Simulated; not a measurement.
**Ge4H11O···Cl: density, localisation and related maps**

```csv
atom,x (Å),y (Å),z (Å)
Ge,-0.3971,-0.1047,-0.3720
Ge,2.0504,-0.8676,0.7415
Ge,0.0074,1.6013,-2.0408
Ge,-2.1375,-0.3108,1.3076
O,-0.1510,-1.6718,-1.2349
H,0.9248,0.4549,0.8228
Cl,0.1894,2.0742,1.2971
H,2.7620,-1.0151,-0.6034
H,1.5071,-2.2046,1.2577
H,2.9503,-0.2036,1.7927
H,-0.1898,0.9784,-3.4347
H,1.4487,2.0865,-1.8721
H,-1.0019,2.7248,-1.7987
H,-1.4750,-0.4916,2.6748
H,-2.9788,-1.5631,0.9719
H,-3.0099,0.9431,1.2479
H,-0.4990,-2.4301,-0.7571
```

A transition-state structure; geometry: PBE0-D4/def2-TZVP.

Theory: RKS PBE0-D4/def2-TZVPP.

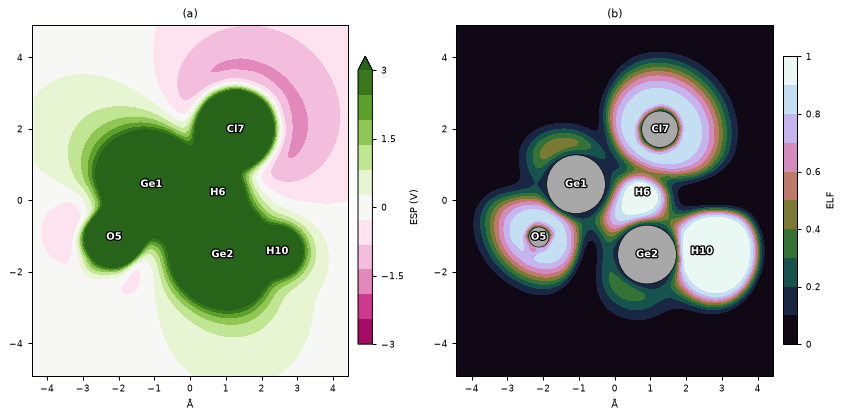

Figure 1. (a) molecular electrostatic potential; (b) electron localisation function on the plane of atoms Ge1, H6 and Ge2. Grey discs cover the atomic cores in the ELF map.

Question: What do the fields say about this system?

Answer: The section cuts through Ge, O, H and Cl sites.
Cl7···H6 (1.84 Å): the ELF climbs to about 1 towards the hydrogen, whose own shell it is.
Ge–O (1.81 Å): the ELF peaks at about 0.85 in the valence shell of O, 0.6 Å from its nucleus, and is about 0.30 at the midpoint.
Ge–H (1.53 Å): the ELF climbs to about 1 towards the hydrogen.
The ELF also peaks beside O5, away from the bonds: lone-pair regions.
Outside the dense part of the complex the potential is most negative (−1.5 V) near Cl7.

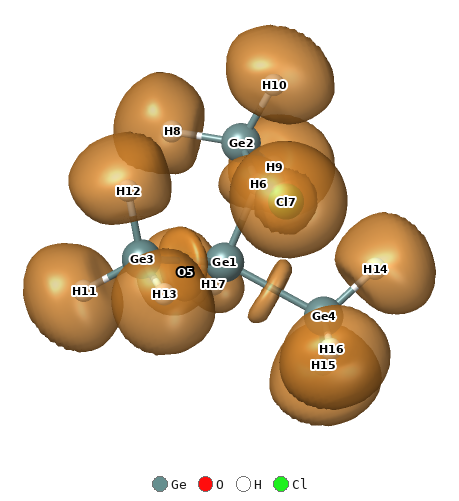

Figure 2. Isosurface of the electron localisation function at 0.75 (orange), seen at a tilt. Only the valence region is drawn (cores and ρ < 0.01 e/Å³ removed).

Question: Describe the localisation domains.

Answer: The ELF exceeds this value in two regions between bonded Ge–Ge atoms (shared pairs), ten regions around hydrogen nuclei, one region wrapped around Cl (its valence shell) and one joined region spread over several atoms (H, O), in which their bonds and any lone pairs are merged.

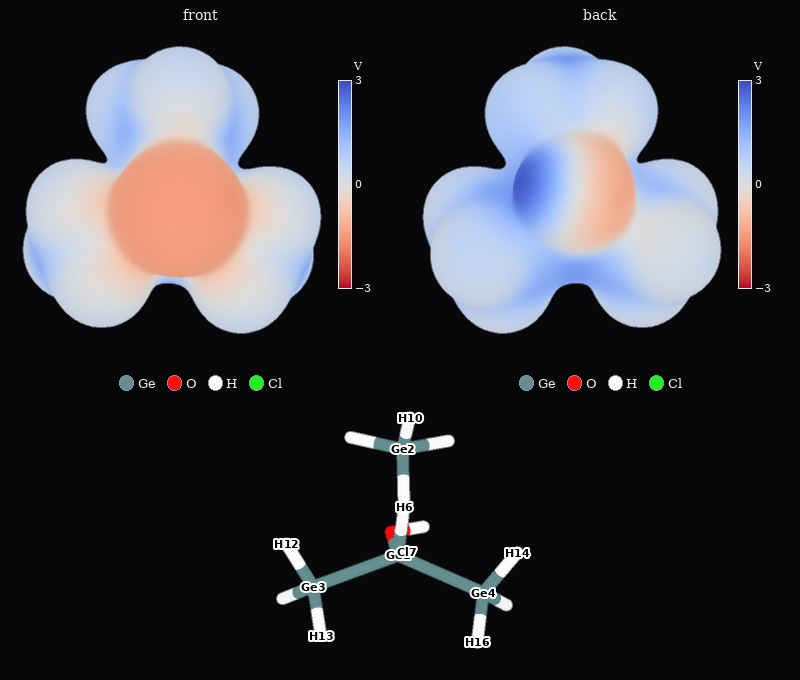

Figure 3. The molecular electrostatic potential painted on the density surface at 0.002 e/bohr³, seen from the front and from behind; the colour scale runs from red (negative) to blue (positive). The bare structure is drawn below in the same view.

Question: Which sites attract a positive test charge, and which a negative one?

Answer: A positive charge is drawn to the negative regions and a negative charge to the positive ones. The most negative region (about −1.5 V) lies over Cl7, the most positive (about +2.6 V) over H17.

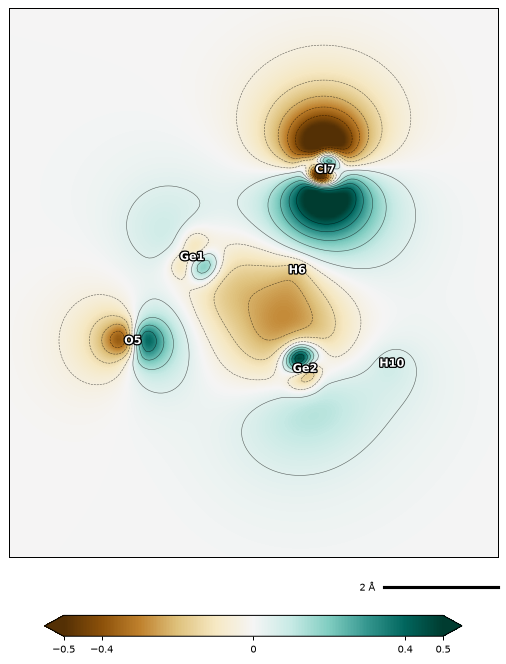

Figure 4. The HOMO on the plane of atoms O5, Ge1 and H6 (values in Å⁻³ᐟ²; the overall sign is arbitrary).

Question: Where does this orbital lie, and at what energy?

Answer: It lies mainly on Cl7 (about 65 %), Ge2 (about 15 %) and Ge1 (about 5 %). Its energy is −7.16 eV.

Cost: the PBE0-D4/def2-TZVPP run behind this (17 atoms in its input) took 13 s on one NVIDIA H100 GPU, with 4 threads of AMD EPYC 7R13. The command was `dft run in.yaml --threads 4 --pin off --events-out ev --progress --plain --max-ram 66560MiB --backend cuda --devices 0, --max-vram 37GiB`. The host and GPU were shared, and the program was a development build.
